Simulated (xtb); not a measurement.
Run report: MoClOF$_{3}$, geometry relaxation (part 1 of 3)

System: MoClOF$_{3}$.
Method: GFN2-xTB (xtb 6.7.1 later snapshot).

The geometry comes from this level: PBE0-D4/def2-TZVP.

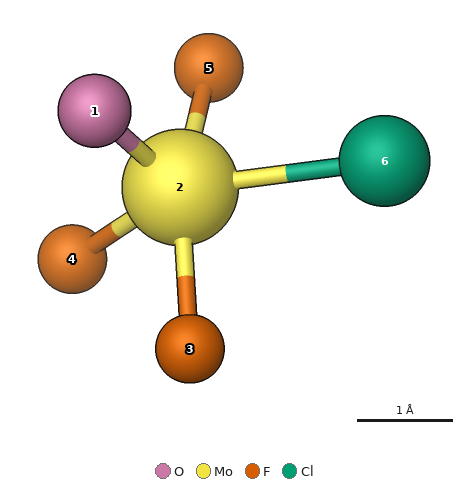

*The starting structure (ball-and-stick view, seen at a tilt; atoms are numbered from 1 in the order of the input). Sticks mark near contacts.*

Bond lengths as drawn: Cl–Mo 2.26 Å, F–Mo 1.84 Å and Mo–O 1.64 Å.

## The input (input.xyz)
```
6

O     -0.84390000     0.01610000    -1.48850000
Mo    -0.01480000    -0.06290000    -0.07710000
F     -1.28220000    -0.62300000     1.12880000
F      0.65910000    -1.76190000     0.10090000
F      1.69900000     0.38200000    -0.56610000
Cl    -0.17490000     1.98580000     0.85600000
```

Run on 1 thread of Arm Neoverse V2, 24 GiB of memory available, shared host.

Run as:
```bash
xtb --gfn 2 -o vtight --parallel 1 -- input.xyz > out.txt
```

## What the program printed
```
* xtb version 6.7.1
   ID    Z sym.   atoms
    1    8 O      1
    2   42 Mo     2
    3    9 F      3-5
    4   17 Cl     6

           -------------------------------------------------
          |                Calculation Setup                |
           -------------------------------------------------

          program call               : xtb --gfn 2 -o vtight --parallel 1 -- input.xyz
          coordinate file            : input.xyz
          omp threads                :                     1

           -------------------------------------------------
          |                 G F N 2 - x T B                 |
           -------------------------------------------------

      * Hamiltonian:
        H0-scaling (s, p, d)           1.850000    2.230000    2.230000
        zeta-weighting                 0.500000
      * Dispersion:
        s8                             2.700000
        a1                             0.520000
        a2                             5.000000
        s9                             5.000000
      * Repulsion:
        kExp                           1.500000    1.000000
        rExp                           1.000000
      * Coulomb:
        alpha                          2.000000
        third order                    shell-resolved
        anisotropic                    true
        a3                             3.000000
        a5                             4.000000
        cn-shift                       1.200000
        cn-exp                         4.000000
        max-rad                        5.000000

          ...................................................
          :                      SETUP                      :
          :.................................................:
          :  # basis functions                  36          :
          :  # atomic orbitals                  34          :
          :  # shells                           14          :
          :  # electrons                        40          :
          :  max. iterations                   250          :
          :  Hamiltonian                  GFN2-xTB          :
          :  restarted?                      false          :
          :  GBSA solvation                  false          :
          :  PC potential                    false          :
          :  electronic temp.          300.0000000     K    :
          :  accuracy                    1.0000000          :
          :  -> integral cutoff          0.2500000E+02      :
          :  -> integral neglect         0.1000000E-07      :
          :  -> SCF convergence          0.1000000E-05 Eh   :
          :  -> wf. convergence          0.1000000E-03 e    :
          :  Broyden damping             0.4000000          :
          :  net charge                          0          :
          :  unpaired electrons                  0          :
          ...................................................

 iter      E             dE          RMSdq      gap      omega  full diag
   1    -25.0583104 -0.250583E+02  0.817E+00    2.75       0.0  T
   2    -25.0265323  0.317781E-01  0.101E+01    3.65       1.0  T
   3    -25.1235101 -0.969778E-01  0.321E+00    3.24       1.0  T
   4    -25.0947608  0.287493E-01  0.365E+00    2.73       1.0  T
   5    -25.1255313 -0.307706E-01  0.309E-01    3.07       1.0  T
   6    -25.1255597 -0.283317E-04  0.127E-01    3.08       1.0  T
   7    -25.1255652 -0.547688E-05  0.898E-02    3.08       1.0  T
   8    -25.1255689 -0.371702E-05  0.554E-02    3.08       1.0  T
   9    -25.1255724 -0.350025E-05  0.575E-02    3.08       1.0  T
  10    -25.1255750 -0.263068E-05  0.231E-02    3.08       1.8  T
  11    -25.1255749  0.146612E-06  0.398E-02    3.08       1.0  T
  12    -25.1255756 -0.769147E-06  0.542E-03    3.08       7.5  T
  13    -25.1255756 -0.481718E-08  0.325E-03    3.08      12.6  T
  14    -25.1255756 -0.117356E-07  0.164E-03    3.08      24.9  T
  15    -25.1255756 -0.420546E-08  0.675E-04    3.08      60.5  T
  16    -25.1255756 -0.565830E-09  0.390E-04    3.08     104.5  T

   *** convergence criteria satisfied after 16 iterations ***

         #    Occupation            Energy/Eh            Energy/eV
      -------------------------------------------------------------
         1        2.0000           -1.1198483             -30.4726
       ...           ...                  ...                  ...
        14        2.0000           -0.5480836             -14.9141
        15        2.0000           -0.5444231             -14.8145
        16        2.0000           -0.5364744             -14.5982
        17        2.0000           -0.5363487             -14.5948
        18        2.0000           -0.5138638             -13.9829
        19        2.0000           -0.5014042             -13.6439
        20        2.0000           -0.5008515             -13.6289 (HOMO)
        21                         -0.3878149             -10.5530 (LUMO)
        22                         -0.3139316              -8.5425
        23                         -0.3125458              -8.5048
        24                         -0.2892538              -7.8710
        25                         -0.0938073              -2.5526
       ...                                ...                  ...
        34                          0.4660293              12.6813
      -------------------------------------------------------------
                  HL-Gap            0.1130366 Eh            3.0759 eV
             Fermi-level           -0.4443332 Eh          -12.0909 eV

 SCC (total)                   0 d,  0 h,  0 min,  0.005 sec
 SCC setup                      ...        0 min,  0.000 sec (  1.067%)
 Dispersion                     ...        0 min,  0.000 sec (  0.366%)
 classical contributions        ...        0 min,  0.000 sec (  0.076%)
 integral evaluation            ...        0 min,  0.001 sec ( 12.446%)
 iterations                     ...        0 min,  0.004 sec ( 65.694%)
 molecular gradient             ...        0 min,  0.001 sec ( 19.177%)
 printout                       ...        0 min,  0.000 sec (  1.006%)

         :::::::::::::::::::::::::::::::::::::::::::::::::::::
         ::                     SUMMARY                     ::
         :::::::::::::::::::::::::::::::::::::::::::::::::::::
         :: total energy             -25.086631453166 Eh    ::
         :: gradient norm              0.039129971517 Eh/a0 ::
         :: HOMO-LUMO gap              3.075881614353 eV    ::
         ::.................................................::
         :: SCC energy               -25.125574224186 Eh    ::
         :: -> isotropic ES            0.137347599981 Eh    ::
         :: -> anisotropic ES         -0.000828457295 Eh    ::
         :: -> anisotropic XC          0.000496161425 Eh    ::
         :: -> dispersion             -0.004906514141 Eh    ::
         :: repulsion energy           0.038942771019 Eh    ::
         :: add. restraining           0.000000000000 Eh    ::
         :: total charge              -0.000000000000 e     ::
         :::::::::::::::::::::::::::::::::::::::::::::::::::::

      -----------------------------------------------------------
     |                   =====================                   |
     |                        A N C O P T                        |
     |                   =====================                   |
     |               Approximate Normal Coordinate               |
     |                Rational Function Optimizer                |
      -----------------------------------------------------------

          ...................................................
          :                      SETUP                      :
          :.................................................:
          :   optimization level         verytight          :
          :   max. optcycles                   200          :
          :   ANC micro-cycles                  20          :
          :   degrees of freedom                12          :
          :.................................................:
          :   RF solver                   davidson          :
          :   write xtbopt.log                true          :
          :   linear?                        false          :
          :   energy convergence         0.1000000E-06 Eh   :
          :   grad. convergence          0.2000000E-03 Eh/α :
          :   maximum RF displ.          1.0000000          :
          :   Hlow (freq-cutoff)         0.1000000E-01      :
          :   Hmax (freq-cutoff)         5.0000000          :
          :   S6 in model hess.         20.0000000          :
          ...................................................

generating ANC from exact Hessian ...
Using Lindh-Hessian (1995)
 Shifting diagonal of input Hessian by    5.8400131128662942E-003
 Lowest  eigenvalues of input Hessian
    0.000000    0.000000    0.000000    0.000000    0.000000    0.000000
    0.010000    0.013023    0.023043    0.042951    0.053192    0.073477
    0.085771    0.126751    0.372540    0.737417    1.070500    1.504124
 Highest eigenvalues
    0.085771    0.126751    0.372540    0.737417    1.070500    1.504124

........................................................................
.............................. CYCLE    1 ..............................
........................................................................

 iter      E             dE          RMSdq      gap      omega  full diag
   1    -25.1255756 -0.251256E+02  0.660E-05    3.08       0.0  T
   2    -25.1255756  0.595435E-11  0.112E-04    3.08     363.6  T
   3    -25.1255756 -0.123492E-10  0.167E-05    3.08    2450.8  T
     SCC iter.                  ...        0 min,  0.001 sec
     gradient                   ...        0 min,  0.001 sec
 * total energy  :   -25.0866315 Eh     change       -0.1856790E-09 Eh
   gradient norm :     0.0391305 Eh/α   predicted     0.0000000E+00 (-100.00%)
   displ. norm   :     0.2879657 α      lambda       -0.8408570E-02
   maximum displ.:     0.1729173 α      in ANC's #6, #5, #8, ...

........................................................................
.............................. CYCLE    2 ..............................
........................................................................

 iter      E             dE          RMSdq      gap      omega  full diag
   1    -25.1364363 -0.251364E+02  0.756E-01    3.60       0.0  T
   2    -25.1368246 -0.388345E-03  0.957E-01    3.60       1.0  T
   3    -25.1375511 -0.726505E-03  0.359E-01    3.64       1.0  T
   4    -25.1375891 -0.379758E-04  0.234E-01    3.66       1.0  T
   5    -25.1375650  0.241334E-04  0.184E-01    3.65       1.0  T
   6    -25.1376080 -0.430676E-04  0.441E-02    3.67       1.0  T
   7    -25.1376100 -0.194998E-05  0.373E-02    3.67       1.1  T
   8    -25.1376120 -0.195882E-05  0.269E-02    3.66       1.5  T
   9    -25.1376126 -0.635280E-06  0.113E-02    3.66       3.6  T
  10    -25.1376127 -0.991064E-07  0.458E-03    3.66       8.9  T
  11    -25.1376127 -0.547072E-08  0.206E-03    3.66      19.8  T
  12    -25.1376127 -0.133879E-08  0.262E-04    3.66     155.5  T
  13    -25.1376127 -0.717684E-10  0.124E-04    3.66     328.6  T
     SCC iter.                  ...        0 min,  0.002 sec
     gradient                   ...        0 min,  0.001 sec
 * total energy  :   -25.0912929 Eh     change       -0.4661468E-02 Eh
   gradient norm :     0.0279492 Eh/α   predicted    -0.4552927E-02 (  -2.33%)
   displ. norm   :     0.1085364 α      lambda       -0.1939443E-02
   maximum displ.:     0.0587380 α      in ANC's #3, #9, #5, ...

........................................................................
.............................. CYCLE    3 ..............................
........................................................................

 iter      E             dE          RMSdq      gap      omega  full diag
   1    -25.1409119 -0.251409E+02  0.325E-01    3.74       0.0  T
   2    -25.1408671  0.447644E-04  0.474E-01    3.65       1.0  T
   3    -25.1410956 -0.228448E-03  0.156E-01    3.67       1.0  T
   4    -25.1411044 -0.879668E-05  0.108E-01    3.67       1.0  T
   5    -25.1411069 -0.254774E-05  0.514E-02    3.67       1.0  T
   6    -25.1411082 -0.126919E-05  0.216E-02    3.67       1.9  T
   7    -25.1411083 -0.117346E-06  0.120E-02    3.67       3.4  T
   8    -25.1411085 -0.223832E-06  0.105E-02    3.67       3.9  T
   9    -25.1411086 -0.865229E-07  0.183E-03    3.67      22.3  T
  10    -25.1411086 -0.265697E-08  0.963E-04    3.67      42.4  T
  11    -25.1411086 -0.134269E-08  0.564E-04    3.67      72.3  T
     SCC iter.                  ...        0 min,  0.002 sec
     gradient                   ...        0 min,  0.001 sec
 * total energy  :   -25.0927631 Eh     change       -0.1470196E-02 Eh
   gradient norm :     0.0141709 Eh/α   predicted    -0.9811429E-03 ( -33.26%)
   displ. norm   :     0.2009882 α      lambda       -0.1458431E-02
   maximum displ.:     0.1421199 α      in ANC's #2, #5, #9, ...

........................................................................
.............................. CYCLE    4 ..............................
........................................................................
```

Cost: the xtb run behind this (6 atoms in its input) took 0.07 s (wall time) on one thread of Arm Neoverse V2. The machine was shared, so the time is rough.
